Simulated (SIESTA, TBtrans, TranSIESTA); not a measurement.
# 4 layers of NaCl(001) between Na(100) leads: electron transport, part 3 of 3

Aim: the current through 4 layers of NaCl(001) between Na(100) leads as the bias grows, with the potential solved under bias. The current runs along the third cell vector; the first and last atoms are layers of the leads.

SIESTA 5.4.2, TranSIESTA 5.4.2 and TBtrans 5.4.2; PBE, numerical atomic orbitals (DZP), PseudoDojo norm-conserving files converted to PSML; Green functions with half-infinite leads (the session's first sound run).

So far. Step 2 (One principal layer of the lead): SIESTA lists orbital radii in bohr. The longest on the lead's atoms, 8.81 bohr, is 4.66 Å, so two such orbitals overlap up to 9.32 Å; the nearest atoms of layers two apart are 10.91 Å apart. The projectors of the pseudopotentials let the Hamiltonian reach a little farther than the overlap. Step 3 (Self-consistent junction, 0 V): The open region is not held to a fixed charge; it ends 0.0078 electron over neutrality, which is small.

### 4. T(E) at 0 V

This step: PBE, numerical atomic orbitals (DZP), PseudoDojo norm-conserving files converted to PSML; open system by non-equilibrium Green functions (TBtrans 5.4.2).

T(E) comes from the Green function of the saved Hamiltonian with both leads attached, energy by energy.

Input file TBT.fdf:

```
TS.Voltage 0 eV
%block TBT.k
  12 0 0 0.0
  0 12 0 0.0
  0 0 1 0.0
%endblock TBT.k
%block TBT.Contour.line
  from -1.02 eV to 1.02 eV
  delta 0.04 eV
  method mid-rule
%endblock TBT.Contour.line
TBT.T.Bulk true
TBT.DOS.Gf true
TBT.T.Eig 0
TBT.Elecs.Eta 0.0001 eV
%include DEV.fdf
```

Command:

```console
$ OMP_NUM_THREADS=1 mpirun -n 4 tbtrans TBT.fdf > main.tbt0.out
```

What it wrote:

```text
[set-up: chosen lines alone; mixer, timer, moment and ruler lines and repeats of a warning are left out throughout]
                           *  WELCOME TO TBtrans  *
reinit: Reading from file TBT.fdf
reinit: System Label: DEV
tbt: Number of transport k-points = 74
tbt: Electronic temperature (reference)             =  300.0000 K
tbt: No applied bias
tbt:           >> Electrodes <<
tbt: >> Left
tbt:   Chemical shift                               =    0.000000 eV
tbt:   Electronic temperature                       =  300.000000 K
tbt:   Electrode self-energy imaginary Eta          =  0.1000E-03 eV
tbt: >> Right
tbt:   Chemical shift                               =    0.000000 eV
tbt:   Electronic temperature                       =  300.000000 K
tbt:   Electrode self-energy imaginary Eta          =  0.1000E-03 eV
ts:              >> TBtrans contour <<
 Left principal cell is perfect!
 Right principal cell is perfect!
Region (12): [A]-device
  [ 5 -- 16 ]
  [ 1 -- 4 ]
  [ 5 -- 8 ]
  [ 17 -- 20 ]
  [ 13 -- 16 ]
Region (3): [TRI] device region
tbt: [memory] sum of electrode and sparse: 1.896 MB
tbt: Estimated file size of DEV.TBT.nc: 2.871 MB
[...]
Currents (ensure entire Fermi function window):
Left -> Right, V [V] / I [A]:  0.00000     V /  0.00000     A
Left -> Right, V [V] / P [W]:  0.00000     V /  0.00000     W
```

Wall time 8.5 s (4 MPI ranks of Arm Neoverse V2, shared host); peak memory 0.17 GiB.

This step gave:

```
transmission at the Fermi level : 0.001192
open channels of the lead       : 1.229
conductance                     : 0.001208 G₀
conductance per area            : 5.31e11 S/m²
thermopower                     : -23.88 μV/K
```

One spin. The transmission by energy, zero at the Fermi level:

| energy (eV) | transmission |
| --- | --- |
| -1.000 | 9.7e-5 |
| -0.920 | 1.1e-4 |
| -0.800 | 1.5e-4 |
| -0.720 | 1.7e-4 |
| -0.600 | 2.3e-4 |
| -0.520 | 2.7e-4 |
| -0.400 | 3.7e-4 |
| -0.320 | 4.6e-4 |
| -0.200 | 6.5e-4 |
| -0.120 | 8.2e-4 |
| 0.000 | 0.00119 |
| 0.120 | 0.00178 |
| 0.200 | 0.00234 |
| 0.320 | 0.00361 |
| 0.400 | 0.00487 |
| 0.480 | 0.00659 |
| 0.600 | 0.0104 |
| 0.720 | 0.0163 |
| 0.800 | 0.0218 |
| 0.880 | 0.0287 |
| 1.000 | 0.0418 |

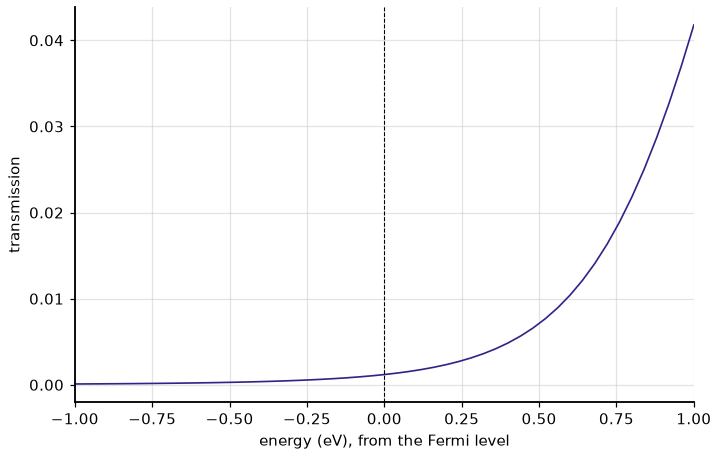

Transmission, plotted against energy.

At the mean Fermi level; k in fractions of b1, b2. Transmission by k, the first 40 of 74 rows:

| k1 | k2 | weight | t |
| --- | --- | --- | --- |
| -0.4167 | 0 | 0.01389 | 5.07e-7 |
| -0.3333 | 0 | 0.01389 | 1.06e-5 |
| -0.25 | 0 | 0.01389 | 1.90e-5 |
| -0.1667 | 0 | 0.01389 | 0.00213 |
| -0.08333 | 0 | 0.01389 | 0.01878 |
| 0 | 0 | 0.006944 | 0.03914 |
| 0.5 | 0 | 0.006944 | 4.00e-6 |
| -0.4167 | 0.08333 | 0.01389 | 2.04e-7 |
| -0.3333 | 0.08333 | 0.01389 | 3.39e-6 |
| -0.25 | 0.08333 | 0.01389 | 2.19e-5 |
| -0.1667 | 0.08333 | 0.01389 | 0.001221 |
| -0.08333 | 0.08333 | 0.01389 | 0.009365 |
| 0 | 0.08333 | 0.01389 | 0.01878 |
| 0.08333 | 0.08333 | 0.01389 | 0.009365 |
| 0.1667 | 0.08333 | 0.01389 | 0.001221 |
| 0.25 | 0.08333 | 0.01389 | 2.19e-5 |
| 0.3333 | 0.08333 | 0.01389 | 3.39e-6 |
| 0.4167 | 0.08333 | 0.01389 | 2.04e-7 |
| 0.5 | 0.08333 | 0.01389 | 1.12e-6 |
| -0.4167 | 0.1667 | 0.01389 | 2.75e-7 |
| -0.3333 | 0.1667 | 0.01389 | 3.94e-7 |
| -0.25 | 0.1667 | 0.01389 | 2.38e-5 |
| -0.1667 | 0.1667 | 0.01389 | 2.60e-4 |
| -0.08333 | 0.1667 | 0.01389 | 0.001221 |
| 0 | 0.1667 | 0.01389 | 0.00213 |
| 0.08333 | 0.1667 | 0.01389 | 0.001221 |
| 0.1667 | 0.1667 | 0.01389 | 2.60e-4 |
| 0.25 | 0.1667 | 0.01389 | 2.38e-5 |
| 0.3333 | 0.1667 | 0.01389 | 3.94e-7 |
| 0.4167 | 0.1667 | 0.01389 | 2.75e-7 |
| 0.5 | 0.1667 | 0.01389 | 4.55e-8 |
| -0.4167 | 0.25 | 0.01389 | 2.80e-8 |
| -0.3333 | 0.25 | 0.01389 | 1.69e-6 |
| -0.25 | 0.25 | 0.01389 | 1.34e-5 |
| -0.1667 | 0.25 | 0.01389 | 2.38e-5 |
| -0.08333 | 0.25 | 0.01389 | 2.19e-5 |
| 0 | 0.25 | 0.01389 | 1.90e-5 |
| 0.08333 | 0.25 | 0.01389 | 2.19e-5 |
| 0.1667 | 0.25 | 0.01389 | 2.38e-5 |
| 0.25 | 0.25 | 0.01389 | 1.34e-5 |

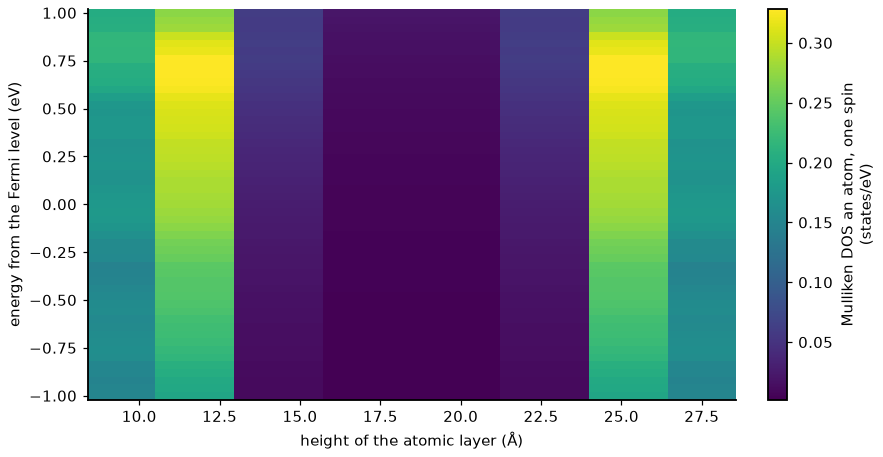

Mulliken DOS an atom, one spin over height of the atomic layer and energy from the Fermi level.

One spin. Open channels of the lead against energy, zero at the Fermi level:

| energy (eV) | open channels of the lead |
| --- | --- |
| -1.000 | 0.840 |
| -0.800 | 0.951 |
| -0.600 | 1.01 |
| -0.400 | 1.01 |
| -0.200 | 1.12 |
| 0.000 | 1.23 |
| 0.200 | 1.28 |
| 0.400 | 1.34 |
| 0.600 | 1.48 |
| 0.800 | 1.46 |
| 1.000 | 1.27 |

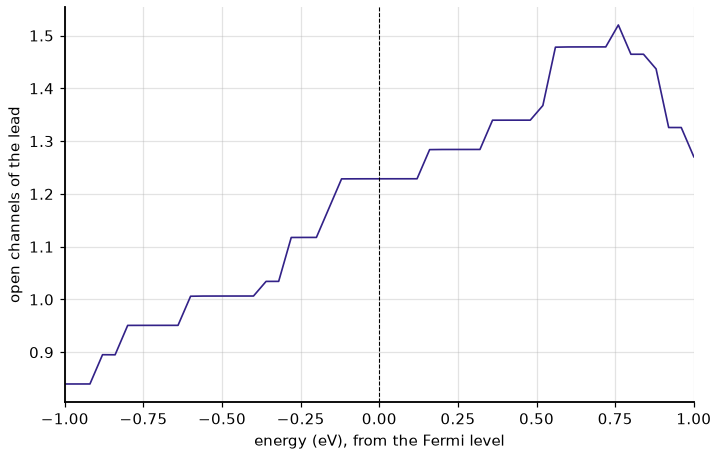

Open channels of the lead against energy.

The density of states, device has structure finer than the step of the table below, so its rows give means over 0.2 eV, whole bins alone (the curve runs from -1 to 1 eV). Peaks (eV: height): 0.76: 1.38.

One spin; device region. Density of states, device against energy, zero at the Fermi level; means over each step:

| energy (eV) | density of states, device (states/eV) |
| --- | --- |
| -0.8 | 0.801 |
| -0.6 | 0.849 |
| -0.4 | 0.874 |
| -0.2 | 0.951 |
| 0.0 | 1.05 |
| 0.2 | 1.09 |
| 0.4 | 1.16 |
| 0.6 | 1.28 |
| 0.8 | 1.36 |

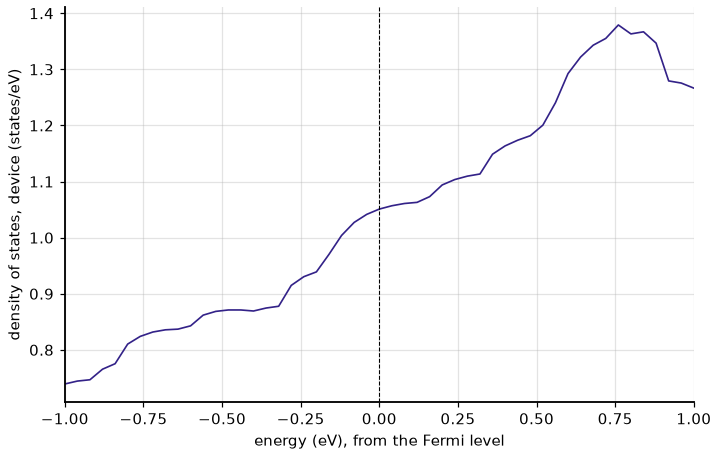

Density of states, device, plotted against energy.

The conductance is 0.00121 G0. The thermopower is negative, since T(E) rises through the Fermi level. By hand: With G0 = 2e²/h = 77.48 µS, G = 0.00121 × 77.48 µS = 0.0936 µS, a resistance of 10.7 MΩ a cell. Mott's formula S = −(π²k²T/3e) d ln T/dE has the factor 7.33 µV/K × eV at 300 K; T(−0.05 eV) = 0.001018 and T(+0.05 eV) = 0.001406 give a slope of 3.23 per eV and S ≈ -23.7 µV/K, against -23.9 from the full integral. Per area that is a resistance of 1.88 Ω µm². The largest transmission lies at normal incidence, 0.039.

### 5. Self-consistent junction under bias

This step: PBE, numerical atomic orbitals (DZP), PseudoDojo norm-conserving files converted to PSML; open system by non-equilibrium Green functions (TranSIESTA 5.4.2).

The lower lead's level is set to +0.15 eV and the upper one's to -0.15 eV. The run starts from the density of the voltage before, since a large jump in bias often fails to converge.

Input file DEV.fdf:

```
SystemLabel DEV
NumberOfAtoms 20
NumberOfSpecies 2
%block ChemicalSpeciesLabel
  1 11 Na
  2 17 Cl
%endblock ChemicalSpeciesLabel
LatticeConstant 1.0 Ang
%block LatticeVectors
  4.200000 0.000000 0.000000
  0.000000 4.200000 0.000000
  0.000000 0.000000 36.950000
%endblock LatticeVectors
AtomicCoordinatesFormat Ang
%block AtomicCoordinatesAndAtomicSpecies
  0.000000 0.000000 1.050000 1
  2.100000 2.100000 3.150000 1
  0.000000 0.000000 5.250000 1
  2.100000 2.100000 7.350000 1
  0.000000 0.000000 9.450000 1
  2.100000 2.100000 11.550000 1
  2.100000 2.100000 14.350000 2
  0.000000 0.000000 14.350000 1
  0.000000 0.000000 17.100000 2
  2.100000 2.100000 17.100000 1
  2.100000 2.100000 19.850000 2
  0.000000 0.000000 19.850000 1
  0.000000 0.000000 22.600000 2
  2.100000 2.100000 22.600000 1
  0.000000 0.000000 25.400000 1
  2.100000 2.100000 27.500000 1
  0.000000 0.000000 29.600000 1
  2.100000 2.100000 31.700000 1
  0.000000 0.000000 33.800000 1
  2.100000 2.100000 35.900000 1
%endblock AtomicCoordinatesAndAtomicSpecies
XC.Functional GGA
XC.Authors PBE
PAO.BasisSize DZP
PAO.EnergyShift 0.01 Ry
PAO.SplitNorm 0.15
Mesh.Cutoff 300 Ry
ElectronicTemperature 300 K
Spin non-polarized
MaxSCFIterations 120
SCF.MustConverge true
SCF.DM.Tolerance 0.002
SCF.H.Tolerance 0.03 eV
TS.SCF.DM.Tolerance 0.0001
TS.SCF.H.Tolerance 3.675e-04 Ry
SCF.Mixer.Method Pulay
SCF.Mixer.Weight 0.05
SCF.Mixer.History 4
WriteMullikenPop 1
%block kgrid.MonkhorstPack
  6 0 0 0.0
  0 6 0 0.0
  0 0 2 0.0
%endblock kgrid.MonkhorstPack
%block TS.Elecs
  Left
  Right
%endblock TS.Elecs
%block TS.Elec.Left
  HS ELEC.TSHS
  DM-init bulk
  chemical-potential Left
  semi-inf-direction -A3
  electrode-position 1
  bulk true
  Eta 0.0001 eV
  Out-of-core true
  tbt.Out-of-core false
%endblock TS.Elec.Left
%block TS.Elec.Right
  HS ELEC.TSHS
  DM-init bulk
  chemical-potential Right
  semi-inf-direction +A3
  electrode-position end -1
  bulk true
  Eta 0.0001 eV
  Out-of-core true
  tbt.Out-of-core false
%endblock TS.Elec.Right
%block TS.ChemPots
  Left
  Right
%endblock TS.ChemPots
%block TS.ChemPot.Left
  mu V/2
  contour.eq
    begin
      C-Left
      T-Left
    end
%endblock TS.ChemPot.Left
%block TS.Contour.C-Left
  part circle
  from -80.0 eV + V/2 to -10 kT + V/2
  points 40
  method g-legendre
%endblock TS.Contour.C-Left
%block TS.Contour.T-Left
  part tail
  from prev to inf
  points 10
  method g-fermi
%endblock TS.Contour.T-Left
%block TS.ChemPot.Right
  mu -V/2
  contour.eq
    begin
      C-Right
      T-Right
    end
%endblock TS.ChemPot.Right
%block TS.Contour.C-Right
  part circle
  from -80.0 eV - V/2 to -10 kT - V/2
  points 40
  method g-legendre
%endblock TS.Contour.C-Right
%block TS.Contour.T-Right
  part tail
  from prev to inf
  points 10
  method g-fermi
%endblock TS.Contour.T-Right
TS.Elecs.Neglect.Principal true
TS.Contours.Eq.Pole 2.5 eV
%block TS.Contours.nEq
  neq
%endblock TS.Contours.nEq
%block TS.Contour.nEq.neq
  part line
  from -|V|/2 - 5 kT to |V|/2 + 5 kT
  delta 0.02 eV
  method mid-rule
%endblock TS.Contour.nEq.neq
Diag.ParallelOverK true
SaveElectrostaticPotential true
DM.UseSaveDM true
SolutionMethod transiesta
TS.Voltage 0.3 eV
TS.SCF.dQ.Converge false
TS.Contours.nEq.Eta 0.005 eV
```

Command:

```console
$ OMP_NUM_THREADS=1 mpirun -n 4 siesta DEV.fdf > main.scf0.3.out
```

What it wrote:

```text
[set-up: chosen lines alone; mixer, timer, moment and ruler lines and repeats of a warning are left out throughout]
                           *  WELCOME TO SIESTA  *
reinit: Reading from file DEV.fdf
reinit: System Label: DEV
Semicore shell(s) with  8 electrons included in the valence for Na
# WARNING: This information might be incomplete!
siesta: System type = bulk
initatomlists: Number of atoms, orbitals, and projectors:     20   196   200
redata: Spin configuration                          = none
redata: Mesh Cutoff                                 =   300.0000 Ry
redata: Max. number of SCF Iter                     =      120
Total number of electrons:   172.000000
siesta: k-grid: Number of k-points = 46
Electrode: Left has very few k-points in the semi-infinite direction, at least 20 is recommended.
ts: Voltage                                         =    0.3000 Volts
ts: Electronic temperature                          =  300.000000 K
ts: Solution method                                 =    BTD
ts:           >> Electrodes <<
ts: >> Left
ts:   Semi-infinite direction for electrode         = negative wrt. E3
ts:   Chemical shift                                =    0.150000 eV
ts:   Electronic temperature                        =  300.000000 K
ts:   Bulk H, S in electrode region                 =    T
ts: >> Right
ts:   Semi-infinite direction for electrode         = positive wrt. E3
ts:   Chemical shift                                =   -0.150000 eV
ts:   Electronic temperature                        =  300.000000 K
ts:   Bulk H, S in electrode region                 =    T
ts:            >> Residual contour <<
ts:    Number of poles                              =   16
ts:    Number of poles                              =   16
ts:          >> Equilibrium contour <<
ts:         >> non-Equilibrium contour <<
 Left principal cell is perfect!
 Right principal cell is perfect!
Attempting to read DM, EDM from TSDE file... Succeeded...
                     *  WELCOME TO TRANSIESTA  *
InitMesh: MESH = 48 x 48 x 400 = 921600
InitMesh: Mesh cutoff (required, used) =   300.000   323.887 Ry
[...]
transiesta: Charge distribution, target =    172.00000
Total charge                  [Q]  :    172.00775
Device                        [D]  :     99.81362
Left                          [E1] :    35.78120
Left                 / device [C1] :     0.20645
Right                         [E2] :    35.78120
Right                / device [C2] :     0.20648
Other                         [O]  :      0.21880
Excess charge                [dQ]  :  7.75437E-03
ts-q:         D        E1        C1        E2        C2         dQ
ts-q:   228.294    35.781     0.405    35.781  -258.147 -0.130E+03
[...]
iscf     Eharris(eV)        E_KS(eV)     FreeEng(eV)     dDmax    Ef(eV) dHmax(eV)
ts-scf:    1   674460.687381   199770.693420   199770.693420 74.310812 -3.252279**********
ts-q:    57.583    35.781    -2.895    35.781    -0.006 -0.455E+02
ts-scf:    2    66802.046602      180.479749      180.479749267.038148 -3.252279**********
[... further lines left out ...]
ts-scf:  118   -17579.439097   -18546.358941   -18546.358941  2.626721 -3.252279229.202549
ts-q:    85.036    35.781    -6.684    35.781    -0.037 -0.219E+02
ts-scf:  119   -18771.757127   -18577.035124   -18577.035124  4.579006 -3.252279197.631357
ts-q:    87.443    35.781    -6.743    35.781    -0.015 -0.195E+02
ts-scf:  120   -19027.598722   -18719.105325   -18719.105325  4.557788 -3.252279108.625592
SCF_NOT_CONV: SCF did not converge in maximum number of steps (required).
[...]
Stopping Program from Node:    0
```

It took 5.9 min on 4 MPI ranks; peak memory 1 GiB.

The run stopped without converging, so none of its numbers is a property of the system.

Under bias the cycle did not settle; smaller steps in voltage or gentler mixing are the usual cure. The sweep ends here.

### 6. The junction at zero bias

Changed here: weight 0.3, history 3, bulk no. The mixing changes the road to self-consistency and should leave the result alone.

Edit DEV.fdf of step 5 so:

```diff
@@ -44,3 +44,3 @@
 Spin non-polarized
-MaxSCFIterations 120
+MaxSCFIterations 200
 SCF.MustConverge true
@@ -49,6 +49,6 @@
 TS.SCF.DM.Tolerance 0.0001
-TS.SCF.H.Tolerance 3.675e-04 Ry
+TS.SCF.H.Tolerance 2.205e-04 Ry
 SCF.Mixer.Method Pulay
-SCF.Mixer.Weight 0.05
-SCF.Mixer.History 4
+SCF.Mixer.Weight 0.3
+SCF.Mixer.History 3
 WriteMullikenPop 1
@@ -65,3 +65,2 @@
   HS ELEC.TSHS
-  DM-init bulk
   chemical-potential Left
@@ -69,3 +68,3 @@
   electrode-position 1
-  bulk true
+  bulk false
   Eta 0.0001 eV
@@ -76,3 +75,2 @@
   HS ELEC.TSHS
-  DM-init bulk
   chemical-potential Right
@@ -80,3 +78,3 @@
   electrode-position end -1
-  bulk true
+  bulk false
   Eta 0.0001 eV
@@ -144,3 +142,3 @@
 SolutionMethod transiesta
-TS.Voltage 0.3 eV
+TS.Voltage 0 eV
 TS.SCF.dQ.Converge false
```

Command:

```console
$ OMP_NUM_THREADS=1 mpirun -n 4 siesta DEV.fdf > main.v0.scf0.out
```

What it wrote:

```text
[set-up: chosen lines alone; mixer, timer, moment and ruler lines and repeats of a warning are left out throughout]
                           *  WELCOME TO SIESTA  *
reinit: Reading from file DEV.fdf
reinit: System Label: DEV
Semicore shell(s) with  8 electrons included in the valence for Na
# WARNING: This information might be incomplete!
siesta: System type = bulk
initatomlists: Number of atoms, orbitals, and projectors:     20   196   200
redata: Spin configuration                          = none
redata: Mesh Cutoff                                 =   300.0000 Ry
redata: Max. number of SCF Iter                     =      200
Total number of electrons:   172.000000
siesta: k-grid: Number of k-points = 46
Electrode: Left has very few k-points in the semi-infinite direction, at least 20 is recommended.
ts: Voltage                                         =    0.0000 Volts
ts: Electronic temperature                          =  300.000000 K
ts: Solution method                                 =    BTD
ts:           >> Electrodes <<
ts: >> Left
ts:   Semi-infinite direction for electrode         = negative wrt. E3
ts:   Chemical shift                                =    0.000000 eV
ts:   Electronic temperature                        =  300.000000 K
ts:   Bulk H, S in electrode region                 =    F
ts: >> Right
ts:   Semi-infinite direction for electrode         = positive wrt. E3
ts:   Chemical shift                                =    0.000000 eV
ts:   Electronic temperature                        =  300.000000 K
ts:   Bulk H, S in electrode region                 =    F
ts:            >> Residual contour <<
ts:    Number of poles                              =   16
ts:          >> Equilibrium contour <<
 Left principal cell is perfect!
 Right principal cell is perfect!
Attempting to read DM, EDM from TSDE file... Failed...
Attempting to read DM from file... Failed...
transiesta: Initialization run using siesta
InitMesh: MESH = 48 x 48 x 400 = 921600
InitMesh: Mesh cutoff (required, used) =   300.000   323.887 Ry
[...]
iscf     Eharris(eV)        E_KS(eV)     FreeEng(eV)     dDmax    Ef(eV) dHmax(eV)
   scf:    1   -21701.350023   -21688.192347   -21688.204048  0.524103 -3.105378 14.215881
   scf:    2   -21221.748855   -21540.339455   -21540.352039  0.342482 -4.576180139.950972
   scf:    3   -21692.367327   -21689.360559   -21689.374387  0.276917 -3.056532  4.301023
   scf:    4   -21689.510704   -21689.551492   -21689.565347  0.026165 -3.154692  4.383605
   scf:    5   -21689.653849   -21689.612522   -21689.627139  0.016170 -3.138760  3.688706
[... further lines left out ...]
   scf:  196   -14046.421317   -17752.181439   -17752.194161 35.480410-12.031475731.480152
   scf:  197   -21184.995951   -20803.038731   -20803.044316  6.096302 -2.768143304.280689
   scf:  198    -6127.058539   -17446.875912   -17446.890586  3.141870 -3.294385484.083716
   scf:  199   -13694.554193   -19110.876968   -19110.889943  5.968939 -0.903789396.952270
   scf:  200   -22018.371080   -21407.750947   -21407.769579  5.703368  0.181500 88.213147
SCF_NOT_CONV: SCF did not converge in maximum number of steps (required).
[...]
Stopping Program from Node:    0
```

Wall time 3.6 min (4 MPI ranks); peak memory 1 GiB.

The run stopped without converging, so none of its numbers is a property of the system.

The cycle did not settle within its cap; gentler mixing or a higher electronic temperature are the usual first tries.

### 7. Results

```
conductance, first run : 0.00121 G₀
```

The zero-bias conductance is 0.00121 G0; for this first case no current-voltage curve was obtained, because fewer than two biased runs ended. The junction passes 0.098 % of what the lead's channels allow, which is tunnelling. The geometry stands as built, unrelaxed. The transverse mesh and the energy step were not refined, so the conductance is not shown to be converged. TranSIESTA warns that the electrodes have fewer than the 20 k-points along the current that it recommends. The barrier is strained to the lead's lattice, with one termination and registry; semilocal functionals give it too small a gap. Of the session's 6 records, 1 is not shown: repeated electrode runs and relaxations, cycles of the same form as earlier ones, some side tests of settings, or summaries that rest on unsound runs.

[Logs are printed without paths, hosts, clocks, repeated set-up lines and the standing remarks that a program may print on its own settings, such as how far it seeks lower states.]

[Hosts, paths, dates, database ids (printed as entryN), source tags and the programs' standing remarks are cut or masked in the printed files.]

[The hand estimate by Mott's formula is printed only where it lies within 25 % of the full integral.]
